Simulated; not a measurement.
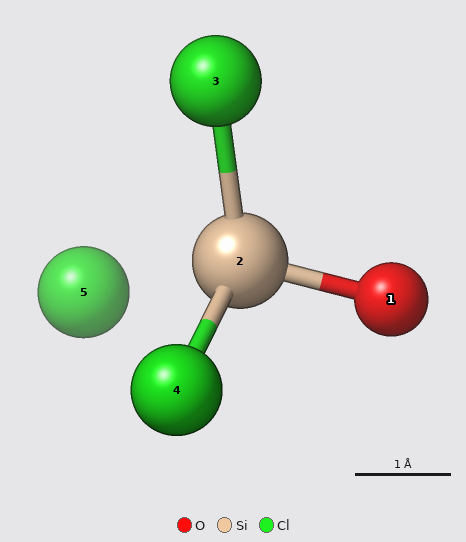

Fig. 1: The structure as given in the input (ball-and-stick view, seen at an oblique angle; atoms are numbered from 1 in the order of the input). Sticks are drawn by distance; a stretched bond gets none, so the picture shows separate pieces. Bond lengths as drawn: Cl–Si 2.02 Å and O–Si 1.65 Å.

**Single-point calculation, with input and output: SiCl3O**

System: SiCl3O, multiplicity 2.
Method: CCSD(T)/def2-SVP, UHF.

A bond length was changed on purpose from its optimised value. The run did not end well.

Input file
```yaml
crystal:
  periodic: [false, false, false]
  atoms:
    - {symbol: O, position_ang: [-0.174576, -2.226532, 1.578967]}
    - {symbol: Si, position_ang: [-0.950976, -1.174532, 0.580667]}
    - {symbol: Cl, position_ang: [-2.526076, -0.300132, 1.490167]}
    - {symbol: Cl, position_ang: [-1.532376, -2.421232, -0.899033]}
    - {symbol: Cl, position_ang: [1.275600, 1.425900, -0.633600]}
basis:
  gaussian: {orbitals: def2-SVP}
magnetization: {spin_polarized: true, initial_magnetization: 1}
correlation: {method: ccsd_t, frozen_orbitals: {Cl: 5, O: 1, Si: 5}}
accuracy: high
scf: {omitted_lower_state_checks: [cluster_reference, increment]}
```

Machine: 1 thread of Arm Neoverse V2, 24 GiB of memory available, shared host.

Launched with:
```bash
dft run run.yaml --threads 1 --pin off --max-ram 3480MiB --events-out events.jsonl --progress --plain --runs-dir runs
```

What the program printed
```
Functional definition: HF
  name "HF"
  exchange = exact_x
  correlation = 0
these checks for a lower state are left out or cut short: cluster_reference, increment
1553 factors; integrals over basis functions are off by at most 4.5e-9 eV
mean field evaluation 1: about -47387.1392 eV, gradient 3.6e1 eV
mean field evaluation 2: about -47387.1990 eV, gradient 3.6e1 eV
mean field evaluation 4: about -47393.3753 eV, gradient 3.1e0 eV
mean field evaluation 8: about -47393.4975 eV, gradient 3.4e-1 eV
mean field evaluation 16: about -47394.4734 eV, gradient 3.1e0 eV
mean field evaluation 32: about -47394.6950 eV, gradient 3.7e-5 eV
mean field evaluation 64: about -47394.6327 eV, gradient 2.6e-5 eV
mean field evaluation 96: about -47390.4193 eV, gradient 1.3e1 eV
mean field evaluation 128: about -47394.6945 eV, gradient 2.7e-1 eV
mean field evaluation 160: about -47394.4363 eV, gradient 6.4e0 eV
mean field evaluation 192: about -47394.6321 eV, gradient 3.0e-1 eV
mean field evaluation 224: about -47394.6052 eV, gradient 3.1e-1 eV
mean field evaluation 256: about -47393.3781 eV, gradient 6.5e-1 eV
mean field evaluation 288: about -47393.4987 eV, gradient 1.2e-3 eV
mean field -47394.69496856 eV, -1741.7229148166 hartree, gradient 2.2e-8 eV, S^2 1.593223; 16 other end points of the search recorded, 0 dependent functions left out
21 core orbitals not correlated: weight in the atoms' cores, before any rotation towards them, 1.000 or more for the frozen orbitals, at most 0.000 for the correlated occupied ones
reference -47394.69496856 eV, -1741.7229148166 hartree; 16, 15 occupied and 49, 50 virtual orbitals, 1553 factors
second order -15.99450058 eV of doubles, -0.00000000 eV of singles
cycle   1  -17.04820664 eV  change    -1.1e0 eV  update   1.0e-1
cycle   2  -17.48401860 eV  change   -4.4e-1 eV  update   4.4e-2
cycle   3  -17.61429065 eV  change   -1.3e-1 eV  update   4.0e-2
cycle   4  -17.69553743 eV  change   -8.1e-2 eV  update   3.1e-2
cycle   5  -17.75751693 eV  change   -6.2e-2 eV  update   2.2e-2
cycle   6  -17.81133486 eV  change   -5.4e-2 eV  update   1.6e-2
cycle   7  -17.85829812 eV  change   -4.7e-2 eV  update   1.1e-2
cycle   8  -17.87866596 eV  change   -2.0e-2 eV  update   7.7e-3
cycle   9  -17.89120796 eV  change   -1.3e-2 eV  update   5.5e-3
cycle  10  -17.89793993 eV  change   -6.7e-3 eV  update   4.0e-3
cycle  11  -17.90138179 eV  change   -3.4e-3 eV  update   3.0e-3
cycle  12  -17.90593299 eV  change   -4.6e-3 eV  update   2.4e-3
cycle  13  -17.90482854 eV  change    1.1e-3 eV  update   2.1e-3
cycle  14  -17.90603414 eV  change   -1.2e-3 eV  update   1.8e-3
cycle  15  -17.90524284 eV  change    7.9e-4 eV  update   1.5e-3
cycle  16  -17.90515521 eV  change    8.8e-5 eV  update   1.2e-3
cycle  17  -17.90656079 eV  change   -1.4e-3 eV  update   1.0e-3
cycle  18  -17.90706327 eV  change   -5.0e-4 eV  update   9.2e-4
cycle  19  -17.90768513 eV  change   -6.2e-4 eV  update   8.6e-4
cycle  20  -17.90780067 eV  change   -1.2e-4 eV  update   8.4e-4
cycle  21  -17.90774052 eV  change    6.0e-5 eV  update   8.2e-4
cycle  22  -17.90778985 eV  change   -4.9e-5 eV  update   8.0e-4
cycle  23  -17.90786902 eV  change   -7.9e-5 eV  update   8.0e-4
cycle  24  -17.90912868 eV  change   -1.3e-3 eV  update   7.8e-4
cycle  25  -17.90990467 eV  change   -7.8e-4 eV  update   6.7e-4
cycle  26  -17.91149081 eV  change   -1.6e-3 eV  update   5.6e-4
cycle  27  -17.91266270 eV  change   -1.2e-3 eV  update   3.6e-4
cycle  28  -17.91318694 eV  change   -5.2e-4 eV  update   2.4e-4
cycle  29  -17.91362545 eV  change   -4.4e-4 eV  update   1.4e-4
cycle  30  -17.91374700 eV  change   -1.2e-4 eV  update   1.1e-4
cycle  31  -17.91386454 eV  change   -1.2e-4 eV  update   9.0e-5
cycle  32  -17.91399756 eV  change   -1.3e-4 eV  update   7.0e-5
cycle  33  -17.91404696 eV  change   -4.9e-5 eV  update   4.7e-5
cycle  34  -17.91410657 eV  change   -6.0e-5 eV  update   3.5e-5
cycle  35  -17.91412089 eV  change   -1.4e-5 eV  update   2.3e-5
cycle  36  -17.91412733 eV  change   -6.4e-6 eV  update   1.7e-5
cycle  37  -17.91412925 eV  change   -1.9e-6 eV  update   1.4e-5
cycle  38  -17.91413087 eV  change   -1.6e-6 eV  update   1.1e-5
cycle  39  -17.91413333 eV  change   -2.5e-6 eV  update   1.0e-5
cycle  40  -17.91413119 eV  change    2.1e-6 eV  update   9.7e-6
cycle  41  -17.91413146 eV  change   -2.7e-7 eV  update   9.5e-6
cycle  42  -17.91413138 eV  change    8.2e-8 eV  update   9.3e-6
cycle  43  -17.91413363 eV  change   -2.2e-6 eV  update   9.1e-6
cycle  44  -17.91413839 eV  change   -4.8e-6 eV  update   8.8e-6
cycle  45  -17.91414199 eV  change   -3.6e-6 eV  update   8.5e-6
cycle  46  -17.91414538 eV  change   -3.4e-6 eV  update   7.8e-6
cycle  47  -17.91414912 eV  change   -3.7e-6 eV  update   6.8e-6
cycle  48  -17.91415017 eV  change   -1.0e-6 eV  update   5.4e-6
cycle  49  -17.91415273 eV  change   -2.6e-6 eV  update   4.3e-6
cycle  50  -17.91415095 eV  change    1.8e-6 eV  update   3.5e-6
cycle  51  -17.91414670 eV  change    4.2e-6 eV  update   2.8e-6
cycle  52  -17.91414404 eV  change    2.7e-6 eV  update   2.1e-6
cycle  53  -17.91414142 eV  change    2.6e-6 eV  update   1.7e-6
cycle  54  -17.91414020 eV  change    1.2e-6 eV  update   1.4e-6
cycle  55  -17.91413989 eV  change    3.1e-7 eV  update   1.1e-6
cycle  56  -17.91413939 eV  change    5.0e-7 eV  update   8.6e-7
cycle  57  -17.91413915 eV  change    2.4e-7 eV  update   6.7e-7
cycle  58  -17.91413905 eV  change    9.3e-8 eV  update   4.8e-7
cycle  59  -17.91413897 eV  change    8.0e-8 eV  update   3.5e-7
cycle  60  -17.91413897 eV  change    1.7e-9 eV  update   2.9e-7
cycle  61  -17.91413893 eV  change    4.2e-8 eV  update   2.6e-7
cycle  62  -17.91413889 eV  change    4.3e-8 eV  update   2.5e-7
cycle  63  -17.91413882 eV  change    6.3e-8 eV  update   2.4e-7
cycle  64  -17.91413875 eV  change    7.0e-8 eV  update   2.3e-7
cycle  65  -17.91413870 eV  change    5.8e-8 eV  update   2.3e-7
cycle  66  -17.91413858 eV  change    1.2e-7 eV  update   2.2e-7
cycle  67  -17.91413837 eV  change    2.1e-7 eV  update   2.1e-7
cycle  68  -17.91413799 eV  change    3.8e-7 eV  update   2.0e-7
cycle  69  -17.91413759 eV  change    4.0e-7 eV  update   1.8e-7
cycle  70  -17.91413721 eV  change    3.8e-7 eV  update   1.6e-7
cycle  71  -17.91413704 eV  change    1.7e-7 eV  update   1.2e-7
cycle  72  -17.91413696 eV  change    8.2e-8 eV  update   9.2e-8
cycle  73  -17.91413693 eV  change    2.1e-8 eV  update   6.9e-8
cycle  74  -17.91413696 eV  change   -2.4e-8 eV  update   5.4e-8
cycle  75  -17.91413700 eV  change   -3.8e-8 eV  update   4.5e-8
cycle  76  -17.91413704 eV  change   -4.5e-8 eV  update   3.9e-8
cycle  77  -17.91413707 eV  change   -2.7e-8 eV  update   3.6e-8
```

What the run reported

```tsv
quantity	value
outcome	stopped at the time limit
wall time	3.5 min
peak memory	0.63 GiB
```

What went wrong

The run was cut off by its time limit, so the output is incomplete.
